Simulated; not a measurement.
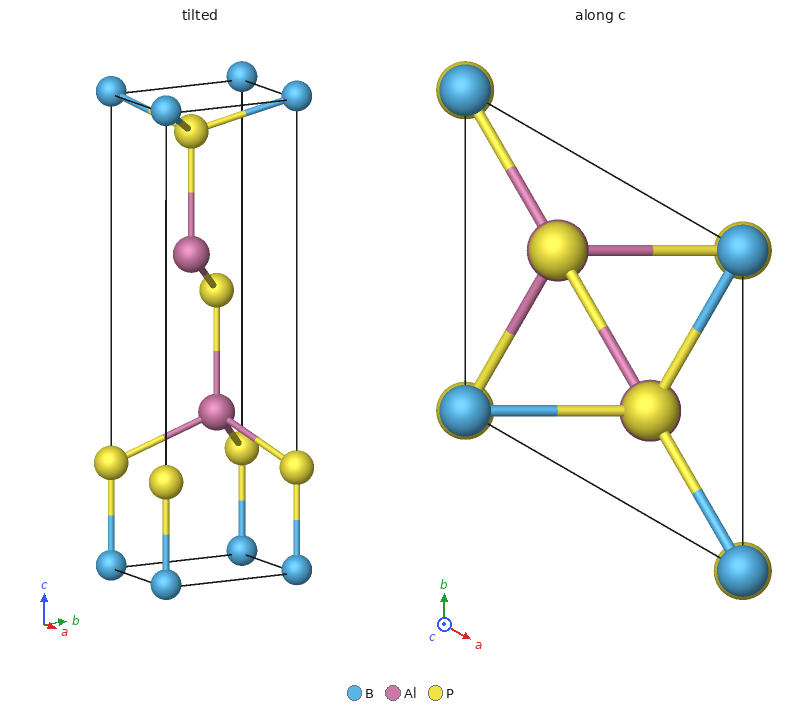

The figure gives a ball-and-stick picture of the atoms, viewed slightly off an axis and along the c axis. The outline marks the conventional unit cell.

Al2BP3, space group P3m1 (No. 156), a = 3.657 Å, b = 3.657 Å, c = 9.136 Å, α = 90.00°, β = 90.00°, γ = 120.00°. Starting structure: a structure type filled with these elements by a generator (whether the compound takes this form wasn't checked). Earlier steps of the study, as a rule a relaxation of our own, may have changed the cell and positions, so they can lie some per cent off the listed ones. The program was used for an electronic-structure calculation on it.

This one geometry was computed with an electronic-structure code (DFT, plane waves, PAW) at four levels of theory: HSE06, r2SCAN, PBE and PBE0. It was relaxed beforehand with r2SCAN.

**Which level gives the highest pressure at this volume, and what does that say about its equilibrium volume?**

Highest: PBE (1.2 GPa), which points to the largest equilibrium volume. Lowest, with the smallest volume: HSE06 (-0.6 GPa) and PBE0 (-0.7 GPa). Levels within 0.5 GPa of each other can't be told apart.

**How does the band gap change with the level of theory?**

PBE: a gap of 1.07 eV, indirect; r2SCAN: a gap of 1.36 eV, indirect; HSE06: a gap of 1.74 eV, indirect; PBE0: a gap of 2.42 eV, indirect.

**Collect the results in a table.**

| level | cutoff (eV) | k-mesh of the run's cell | gap (eV) | pressure (GPa) |
| --- | --- | --- | --- | --- |
| HSE06 | 420 | 6×6×2 | 1.74 | -0.6 |
| r2SCAN | 500 | 12×12×4 | 1.36 | 0.0 |
| PBE | 420 | 12×12×4 | 1.07 | 1.2 |
| PBE0 | 420 | 6×6×2 | 2.42 | -0.7 |

Gaps are taken on the k-mesh, the band path or extra points of each run.

Wall-clock times with 6 atoms in the input: PBE band structure, 5 s; r2SCAN single point, 8.4 s; PBE0 single point, 68 s; HSE06 single point, 75 s. They ran on 4 threads of AMD EPYC 7R43 (Zen 3). Launch command: `dft run input.yaml --threads 4 --pin off --max-ram 6451MiB --backend cpu --events-out ev --progress --plain --runs-dir out`. This isn't a like-for-like benchmark. The hosts were shared, so the times are rough. The program was a development build.
